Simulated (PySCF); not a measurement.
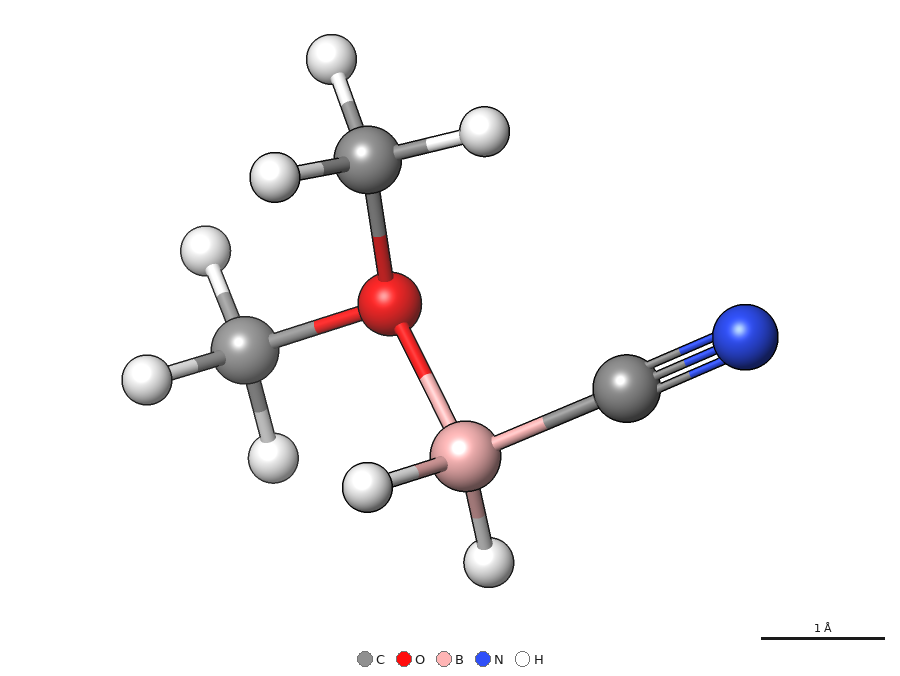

Rendered structure (ball-and-stick style). Double and triple bonds are drawn as two and three sticks.

The computed structure is the end point of a GFN2-xTB optimisation. No frequency run is at hand to confirm it as a minimum.

Description:

It has 14 atoms: 3 carbon, 8 hydrogen, 1 boron, 1 nitrogen and 1 oxygen (C₃H₈BNO). Its SMILES string is `C[O+](C)[BH2-]C#N`. It has no ring. Among its groups: nitrile, B–H bond. This geometry has C1 symmetry. Coordination: 2 C tetrahedral; 1 O trigonal pyramidal; 1 B tetrahedral; 1 C linear.

The parts below concern this one geometry. Atoms keep their numbers from picture to picture.

## Shape

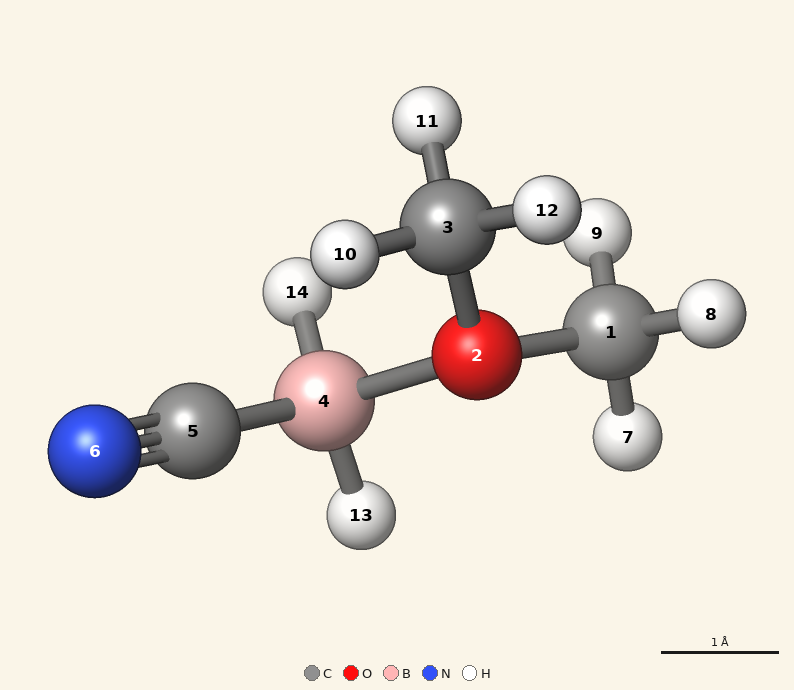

Atoms carry their numbers in the input. No frequency run is at hand to confirm it as a minimum.

List the bonds and their lengths.

| bond | length (Å) | order |
| --- | --- | --- |
| C1–O2 | 1.415 | single |
| C1–H7 | 1.088 | single |
| C1–H8 | 1.093 | single |
| C1–H9 | 1.095 | single |
| O2–C3 | 1.418 | single |
| O2–B4 | 1.654 | single |
| C3–H10 | 1.089 | single |
| C3–H11 | 1.095 | single |
| C3–H12 | 1.093 | single |
| B4–C5 | 1.548 | single |
| B4–H13 | 1.187 | single |
| B4–H14 | 1.193 | single |
| C5–N6 | 1.149 | triple |

## Spin–spin coupling

No frequency run is at hand to confirm it as a minimum. Method: B3LYP/pcJ-1 indirect spin-spin coupling, non-relativistic, gas phase (PySCF 2.14.0). Isotopes: 11B, 13C, 1H, 15N, 17O.

Give the spin–spin coupling constants of these pairs, with the number of bonds between them: O2/B4, B4/C5, C5/N6, O2/N6, B4/H10, B4/H11, B4/H8, B4/H9, N6/H14.

```json
{"pair": "O2, B4", "bonds apart": "1", "J (Hz)": "7.6"}
{"pair": "B4, C5", "bonds apart": "1", "J (Hz)": "80.8"}
{"pair": "C5, N6", "bonds apart": "1", "J (Hz)": "−19.3"}
{"pair": "O2, N6", "bonds apart": "3", "J (Hz)": "0.6"}
{"pair": "B4, H10", "bonds apart": "3", "J (Hz)": "0.7"}
{"pair": "B4, H11", "bonds apart": "3", "J (Hz)": "0.6"}
{"pair": "B4, H8", "bonds apart": "3", "J (Hz)": "4.8"}
{"pair": "B4, H9", "bonds apart": "3", "J (Hz)": "0.8"}
{"pair": "N6, H14", "bonds apart": "3", "J (Hz)": "−1.4"}
```

## Dipole moment

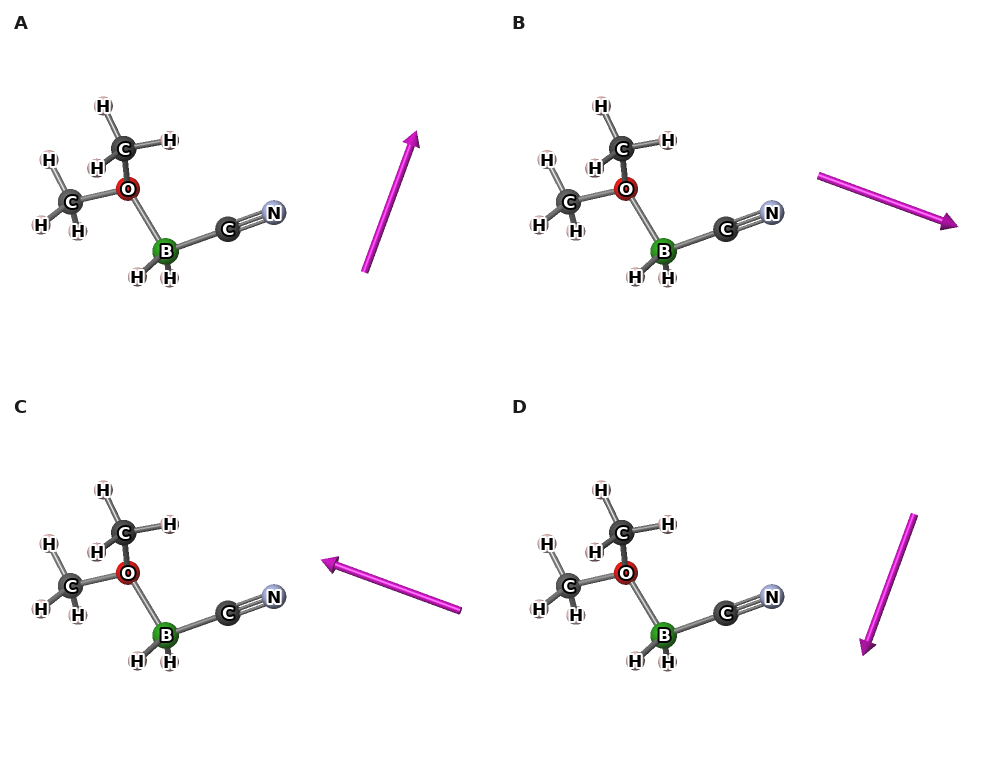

The same molecule four times, each with an arrow. No frequency run is at hand to confirm it as a minimum. Level of theory: B3LYP/pcJ-1, gas phase (PySCF 2.14.0).

> Which arrow points along the dipole moment, from the negative to the positive end?

C. The dipole moment is 7.32 D.

## Quadrupole coupling

No frequency run is at hand to confirm it as a minimum. Electric field gradients from the ground-state density, B3LYP/pcJ-1 (PySCF 2.14.0), non-relativistic apart from any core potentials.

Give the largest field-gradient component, the quadrupole coupling constant and the asymmetry for 17O at O2 (Q = −25.6 mb), 11B at B4 (Q = 40.59 mb), 14N at N6 (Q = 20.44 mb).

```tsv
atom	V_zz (a.u.)	e²qQ/h (MHz)	η
O2	−1.862	11.20	0.59
B4	0.351	3.35	0.37
N6	−1.061	−5.09	0.25
```

The geometry is semi-empirical. Around B such bond lengths and angles can be off by a tenth of an ångström or more and by several degrees, and values that hang on the shape move with them.

Cost: the B3LYP/pcJ-1 indirect spin-spin coupling run behind this (14 atoms in its input) needed 85 s of wall time on one thread (processor not recorded).
